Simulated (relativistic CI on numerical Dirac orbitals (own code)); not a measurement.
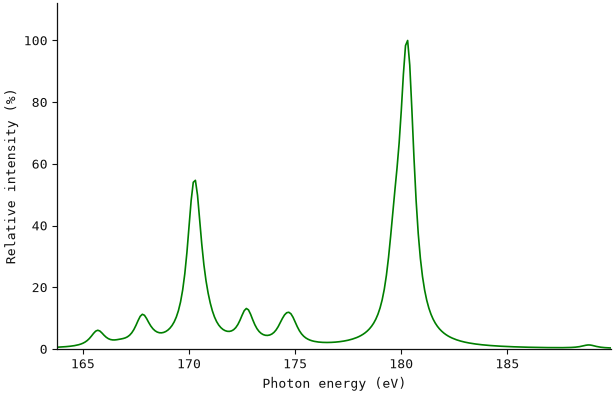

Computed core-level spectrum (absorption) of an ion of charge +3 in a field of C2v symmetry with B20 = 150, B22 = −250, B40 = 310, B42 = 490, B44 = −540, B60 = 660, B62 = 240, B64 = 370, B66 = −250 cm⁻¹ (Wybourne parameters). Multiplet model: relativistic Dirac–Coulomb–Breit theory, one configuration a step, Slater integrals scaled by 0.9, 300 K, Voigt broadening (Lorentzian 0.75 eV, Gaussian 0.2 eV full widths), computed with a radial Dirac CI code.

Question: Identify the element and the shell or line.

Answer: N₄,₅ X-ray absorption of Er³⁺ (erbium, Z = 68), initial configuration [Xe] 4f¹¹. The main maxima lie at 167.8 eV (11), 170.3 eV (55), 172.7 eV (13), 174.7 eV (12) and 180.3 eV (100), heights in % of the largest; the centroid is at 175.9 eV. The ground state has S = 1.48.

Caveat: free-ion energies, so absolute edge positions are off by a few eV from solids; core and valence shell share one n, so the strongest features autoionise and are far broader and can lie several eV off in experiment.
